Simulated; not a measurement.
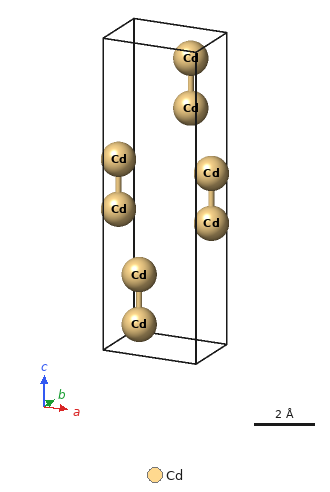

**Figure 1.** The structure as given in the input (ball-and-stick view of the cell 3 times as large as that of the calculation, set on its symmetry axes, seen slightly off an axis). An atom can appear more than once, as a periodic image. Near neighbours in the periodic cell (some may lie outside the picture): Cd has 1 Cd at 1.70 Å.

## Run report: Cd, single-point calculation

Cd (R-3m, 2 atoms in the cell), computed with DFT, LDA, plane waves, PAW, no spin polarisation.

The structure was built on a prototype by a generator; it need not be a known phase.

The input:
```yaml
crystal:
  lattice:
    - [0.0, 3.0681618156, 3.0681618156]
    - [3.0681618156, 0.0, 3.0681618156]
    - [3.0681618156, 3.0681618156, 0.0]
  atoms:
    - { symbol: Cd, position: [-0.26, -0.08, -0.08] }
    - { symbol: Cd, position: [0.26, 0.08, 0.08] }
kpoints:
  mp_grid: { grid: [9, 9, 9] }
scf:
  occupations: { method: fermi_dirac, width: 0.05 }
hamiltonian:
  xc: lda
  pseudopotentials: { kind: paw }
output:
  forces: true
  stress: true
  eigenvalues: true
  populations: true
  write_density: true
  write_potential: true
  elf: true
  volumetric_format: npy
basis:
  ecutwfc: "25.7 Ry"
```

Hardware: 1 thread of Arm Neoverse V1, 112 GiB of memory available, shared host.

Launched with:
```bash
dft run input.yaml --threads 1 --pin off --max-ram 2048MiB --backend cpu --events-out ev --progress --plain --runs-dir out
```

What the program printed:
```
Warning: basis.ecutwfc = 349.6663132609458 eV is below the records' recommended 420 eV, and the density's cutoff is lower with it unless basis.ecutrho_ratio is high enough to keep the records' density cutoff: compare with a run at a higher cutoff
Engine: dft, aarch64-unknown-linux-gnu
Pseudopotentials: kind: paw
Pseudopotential: Cd, paw, valence charge 20, recommended cutoff 420 eV (normal), Cd.paw
Functional definition: SPW92
  exchange = slater_x
  correlation = pw_c
Crystal: 2 atoms, lattice volume = 57.765 Å³
Basis set: ecut = 349.6663132609458 eV, 869 PW (Γ)
Bands: 24, of which v1, the nominal top of the filled ones, is band 20 counted from 1 (19 counted from 0)
Symmetry: 12 space group operations
Space group: R-3m (ITA 166), of the structure as read, at distance tolerance 3.9e-5 Å
k-points: 85 of 729
Non-local potential: Cd, projectors of the file, l = 0: 3, l = 1: 2, l = 2: 2, l = 3: 1
PAW form: soft (Blöchl's): semilocal exchange-correlation on the pseudo side does not see the compensation charge
PAW frozen core: Cd, regenerated for the run's functional, and the local potential with it (the file was generated under x = pbe(κ = 0.804, μ = 0.2195149727645171), c = pbe(β = 0.06672455060314922))
PAW one-centre angular grid: Cd, 590 points (default); XC on 64 Gauss nodes
Initial density: superposition of atomic densities (neutral atoms: chi_scale 0, normalization atom), corrected by the library's trained network
Initial wavefunctions: pseudopotential atomic-orbital guess
Functional: x = slater, c = lda
SCF iter   1: F=—  HF=-16222.076726 eV  |F-HF|=—  |Δ(HF+E_count)|=         —  Δρ=1.36e-2  dr2=9.33e-2  ethr=1.77e-3  ⟨swp⟩=5.9  Hψ=9176  notcnv=0
preconditioner: auto → none  [metal: Δε(μ)=0.111 eV  Ē_g=13.044 eV  σ=0.050 eV  W_gap=0.47  n_scr=14 (ndim 8)  ℏωp=23.9 eV  f_vac=0.165  D(μ)=0.54/eV (n_scr^D=0)  sad-step TF]
SCF iter   2: F=—  HF=-16222.057410 eV  |F-HF|=—  |Δ(HF+E_count)|=   1.93e-2  Δρ=7.03e-3  dr2=2.73e-2  ethr=2.33e-4  ⟨swp⟩=2.0  Hψ=4045  notcnv=0  defer=7
SCF iter   3: F=—  HF=-16222.052589 eV  |F-HF|=—  |Δ(HF+E_count)|=   4.82e-3  Δρ=2.32e-3  dr2=2.60e-3  ethr=6.83e-5  ⟨swp⟩=2.0  Hψ=3380  notcnv=0  defer=7
SCF iter   4: F=—  HF=-16222.051845 eV  |F-HF|=—  |Δ(HF+E_count)|=   7.45e-4  Δρ=5.78e-4  dr2=2.10e-4  ethr=6.49e-6  ⟨swp⟩=2.0  Hψ=3454  notcnv=0  defer=7
SCF iter   5: F=—  HF=-16222.051834 eV  |F-HF|=—  |Δ(HF+E_count)|=   1.07e-5  Δρ=1.52e-4  dr2=1.25e-5  ethr=5.25e-7  ⟨swp⟩=2.0  Hψ=3069  notcnv=0  defer=7
SCF iter   6: F=—  HF=-16222.051856 eV  |F-HF|=—  |Δ(HF+E_count)|=   2.18e-5  Δρ=2.12e-5  dr2=2.17e-7  ethr=3.11e-8  ⟨swp⟩=2.0  Hψ=2961  notcnv=0  defer=7
SCF iter   7: F=-16222.051856 eV  HF=-16222.051856 eV  |F-HF|=4.73e-10  |Δ(HF+E_count)|=   2.50e-9  Δρ=1.54e-6  dr2=9.61e-10  ethr=2.50e-10  ⟨swp⟩=9.1  Hψ=12900  notcnv=0
the search or the solves at the SCF's close seem to have found levels that the self-consistency loop had missed (the run counts 1). By its estimate they hold under 1e-12 electrons; where the run keeps them, the occupations were computed again with them
SCF 1 converged in 7 iterations: F = -16222.051856 eV  dr2 = 9.61e-10
  greatest PAW one-centre occupation: 1.003 electrons in one spin orbital (limit 2), on the Cd atom at site 1 (counted from 0), in its partial waves of l = 1
```

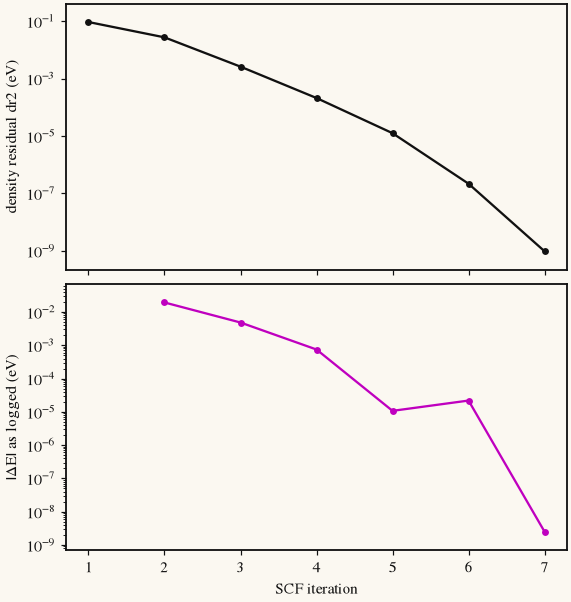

**Figure 2.** Convergence of the self-consistent field: density residual dr2 and size of the energy change against the SCF iteration. The residual falls at every step.

```
SCF converged after 7 iterations
Free energy (F): -16222.051856 eV
Harris-Foulkes:  -16222.051856 eV  (|F-HF|=4.73e-10)
Internal energy: -16222.046642 eV  (E = F + TS)
E sigma→0 (E₀):  -16222.049249 eV
Entropy (-TS):   -0.005214 eV (-2.607 meV/atom)
Fermi energy:    9.568876 eV
--- Per-component energies (eV) ---
  E_band       = -1029.734268
  E_kinetic    = 1029.128275
  E_local      = -8347.920875  (includes V_loc(G=0)·N_el)
  E_nonlocal   = 88.929475
  E_hartree    = 3870.125184
  E_xc         = -354.163648
  E_vxc        = -446.886649  (∫ρ·V_xc dr)
  E_paw        = -7901.984630  (= ΣΔE_a)
  E_vpaw       = -1093.236850  (= ΣTr[D̂ρ^β])
  E_aug_tail   = 0.000015  (compensation charges beyond the density's cutoff)
  E_ewald      = -4607.693576
  E_core_change = 1.533138  (= ΣΔE_core)
  E_smearing   = -0.005214  (= −TS)
  E_closure    = -0.000000  (closes the sum)
  Σ components = -16222.051856   (vs F -16222.051856, Δ=0.00e0)
--- Forces (eV/Å), atoms counted from 1 ---
  atom   1  Cd   -32.23084154    32.23084154    32.23084154
  atom   2  Cd    32.23084154   -32.23084154   -32.23084154
  max |Σ_I F_I| component: 0.00e0 eV/Å
--- Stress (GPa, compression-positive) ---
       82.461428     -87.814008     -87.814008
      -87.814008      82.461428      87.814008
      -87.814008      87.814008      82.461428
  P = ⅓ Tr σ = 82.4614 GPa (824.614 kbar)
--- Band table (eV; the first three rows and the last of 85) ---
  k-point 0: bands = ["-94.9601", "-93.8117", "-58.5472", "-55.5656", "-55.5656", "-54.9155", "-54.9155", "-54.0150", "-4.4860", "-3.8307", "-3.8307", "-0.8235", "-0.8235", "0.6622", "0.6622", "1.9718", "1.9718", "2.2540", "2.6945", "13.8677", "14.6082", "14.6082", "15.7752", "16.7291"]
  k-point 1: bands = ["-94.9603", "-93.8118", "-58.5470", "-55.5663", "-55.5655", "-54.9156", "-54.9148", "-54.0154", "-4.4922", "-3.8500", "-3.8293", "-0.8223", "-0.8123", "0.6440", "0.6789", "1.9582", "2.0055", "2.4085", "2.7224", "12.8926", "14.0548", "14.4787", "15.1942", "16.7876"]
  k-point 2: bands = ["-94.9602", "-93.8119", "-58.5462", "-55.5680", "-55.5653", "-54.9158", "-54.9130", "-54.0163", "-4.5068", "-3.8978", "-3.8256", "-0.8196", "-0.7873", "0.6042", "0.7232", "1.9222", "2.0740", "2.7853", "2.8937", "10.7340", "13.7320", "14.2830", "14.7889", "16.4637"]
  k-point 84: bands = ["-94.9590", "-93.8131", "-58.5397", "-55.5729", "-55.5729", "-54.9076", "-54.9076", "-54.0242", "-4.6637", "-4.0018", "-3.9995", "-0.8316", "-0.8172", "0.6724", "0.6767", "2.4217", "2.4614", "3.0401", "5.4280", "6.2393", "11.5560", "12.3217", "15.9384", "16.6646"]
--- Löwdin populations: 2 sites ---
  site symbol       q [e]
     0     Cd     19.5514
     1     Cd     19.5514
  spilling = 0.022431 (of n_electrons = 40.000000)
```

File populations.tsv:
```
# site	symbol	l	j	q
# orbitals = lowdin
# n_electrons = 40.000000
# spilling = 0.022431
0	Cd	0_4S	-	1.994131
0	Cd	0_5S	-	1.595171
0	Cd	1_4P	-	5.996079
0	Cd	2_4D	-	9.966000
1	Cd	0_4S	-	1.994131
1	Cd	0_5S	-	1.595171
1	Cd	1_4P	-	5.996079
1	Cd	2_4D	-	9.966000
```

File rho_z.tsv:
```
# z_ang	rho[e/angstrom^3]
# format = dft-planar-average/11
# lattice	0.000000000	3.068161816	3.068161816
# lattice	3.068161816	0.000000000	3.068161816
# lattice	3.068161816	3.068161816	0.000000000
# sites	2
# site	48	-0.490905890	-1.043175017	-1.043175017
# site	48	0.490905890	1.043175017	1.043175017
0.000000	1.862912e0
0.160705	1.821553e0
0.321410	1.689458e0
0.482115	1.459642e0
0.642820	1.153982e0
0.803525	8.263360e-1
0.964230	5.379391e-1
1.124935	3.275800e-1
1.285640	1.983551e-1
1.446345	1.280291e-1
1.607050	9.071494e-2
1.767755	7.013287e-2
1.928460	5.897901e-2
2.089166	5.406435e-2
2.249871	5.406435e-2
2.410576	5.897901e-2
2.571281	7.013287e-2
2.731986	9.071494e-2
2.892691	1.280291e-1
3.053396	1.983551e-1
3.214101	3.275800e-1
3.374806	5.379391e-1
3.535511	8.263360e-1
3.696216	1.153982e0
3.856921	1.459642e0
4.017626	1.689458e0
4.178331	1.821553e0
```

File v_z.tsv:
```
# z_ang	v_es[eV]	v_tot[eV]
# format = dft-planar-average/11
# xc	lda
# density_cutoff_ev	1398.6652530437832
# datasets	Cd=:simpson_from_first_knot:soft:shift=-2331302
# lattice	0.000000000	3.068161816	3.068161816
# lattice	3.068161816	0.000000000	3.068161816
# lattice	3.068161816	3.068161816	0.000000000
# sites	2
# site	48	-0.490905890	-1.043175017	-1.043175017
# site	48	0.490905890	1.043175017	1.043175017
0.000000	7.107515e-1	-1.205355e1
0.160705	8.908549e-1	-1.177362e1
0.321410	1.458312e0	-1.090439e1
0.482115	2.444963e0	-9.421605e0
0.642820	3.795699e0	-7.419710e0
0.803525	5.323127e0	-5.151776e0
0.964230	6.795075e0	-2.911489e0
1.124935	8.135960e0	-8.146671e-1
1.285640	9.435834e0	1.197794e0
1.446345	1.065671e1	3.053154e0
1.607050	1.163478e1	4.555165e0
1.767755	1.225909e1	5.574049e0
1.928460	1.261202e1	6.187863e0
2.089166	1.278196e1	6.487235e0
2.249871	1.278196e1	6.487235e0
2.410576	1.261202e1	6.187863e0
2.571281	1.225909e1	5.574049e0
2.731986	1.163478e1	4.555165e0
2.892691	1.065671e1	3.053154e0
3.053396	9.435834e0	1.197794e0
3.214101	8.135960e0	-8.146671e-1
3.374806	6.795075e0	-2.911489e0
3.535511	5.323127e0	-5.151776e0
3.696216	3.795699e0	-7.419710e0
3.856921	2.444963e0	-9.421605e0
4.017626	1.458312e0	-1.090439e1
4.178331	8.908549e-1	-1.177362e1
```

Results in brief:

```csv
quantity,value
outcome,converged
space group (tolerance 0.01 Å),R-3m (166)
electrons treated,40
free energy,−16222.0519 eV
Fermi energy,9.569 eV
pressure,82.46 GPa
largest force (length of the vector),55.825 eV/Å
wall time,6.2 s
peak memory,0.33 GiB
```

Settings chosen away from the usual ones: basis.ecutwfc = "25.7 Ry". These settings are looser than, or depart from, a standard set-up, so the numbers are not reference values for this system. The program warns: the cutoff is below the recommended one.
